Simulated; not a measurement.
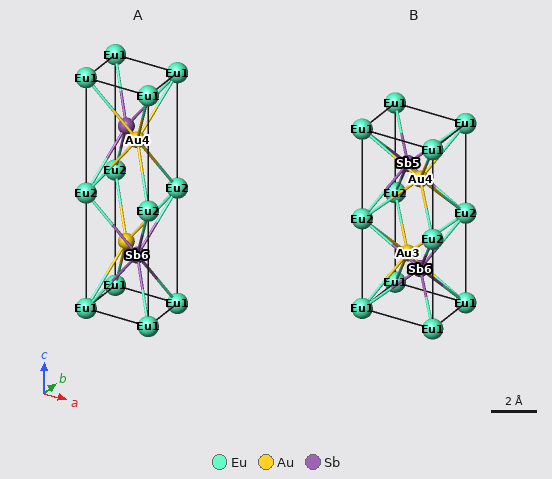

Two geometries of solid EuSbAu (a generated structure, set up in P6_3/mmc) (coarse preliminary run), drawn at one scale. One is the start of a relaxation, the other its converged end. Style: ball-and-stick. Shown: the cell of the calculation, slightly off an axis.

Method: DFT PBE, scalar-relativistic, plane waves, PAW. Settings: plane-wave cutoff 420 eV; k-point mesh 6 × 6 × 2; occupations gaussian; smearing width 0.1 eV; collinear spin; cell and atoms relaxed; force threshold 0.05 eV/Å; at most 80 steps.

### Which one is relaxed?

Structure B is the relaxed one. After 6 accepted moves (8 points after the start) the energy has fallen by 3.593 eV per cell of the calculation. All forces vanish by symmetry, so only the cell relaxes. The pressure goes from 15.01 to 0.20 GPa. At 2 points the geometry stayed and the basis and grid were re-selected for the new cell (energy shift of 22.0 meV per cell of the calculation at most each time). No atom moves by more than 0.005 Å relative to the cell. Cell: a = b 4.177 → 4.741 Å (+13.5 %), c 10.711 → 8.321 Å (−22.3 %). Volume +0.1 %. Near-neighbour distances that change, for instance: Au3–Sb6 2.411 → 2.737 Å, Eu1–Sb5 3.604 → 3.438 Å, Eu1–Au3 3.604 → 3.438 Å. The space group stays P6_3/mmc (No. 194). Cost: 41 s on 8 threads of Arm Neoverse V2, on a shared host, peak memory 1 GiB.

Limits of the set-up: 4f states are treated without a Hubbard U.
